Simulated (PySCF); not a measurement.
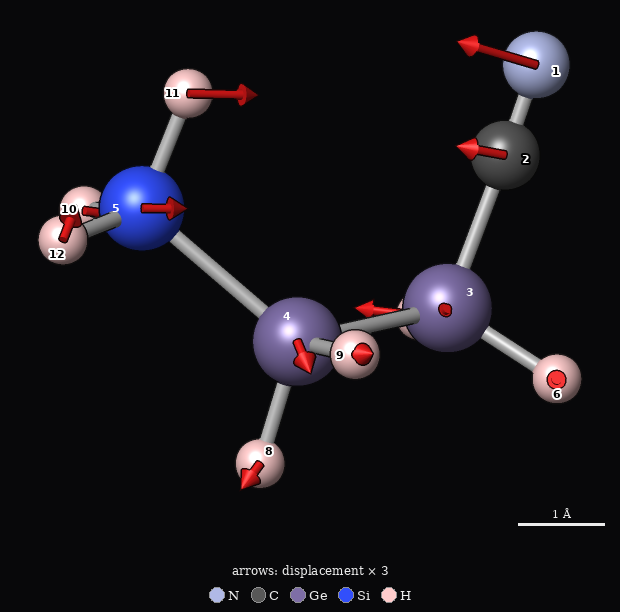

A relaxation of CH7Ge2NSi. The starting structure is drawn; red arrows show the displacements, magnified 3 times. The two geometries are superimposed by the best rigid fit.

A ball-and-stick model, seen from a free direction.

The start comes from GFN2-xTB. Its atoms were then displaced at random by about 0.01 Å.

Computed with PBE0-D3(BJ)/def2-SVP geometry optimisation, gas phase in PySCF. 

Q: Describe the change and its energy.

A: After 6 geometry steps the energy has fallen by 28.1 kJ/mol. The largest move after the best rigid fit is that of the N atom, 0.39 Å. By element the largest moves are N 0.39 Å, H 0.31 Å, C 0.23 Å, Si 0.20 Å, Ge 0.18 Å. Some distances before and after: Ge–Ge 2.359 → 2.425 Å, H–Si 1.443 → 1.494 Å, C–N 1.121 → 1.160 Å, H–Si 1.469 → 1.492 Å. Bond angles that change, for instance: Ge–Ge–Si 117.9° → 107.7°, H–Ge–H 100.5° → 108.9°, H–Ge–H 103.4° → 110.4°.

A run of the PBE0-D3(BJ)/def2-SVP geometry optimisation behind this (12 atoms in its input) took 91 s of wall time on one thread of Arm Neoverse V1, with a peak memory of 0.63 GiB. The host was shared with other jobs.
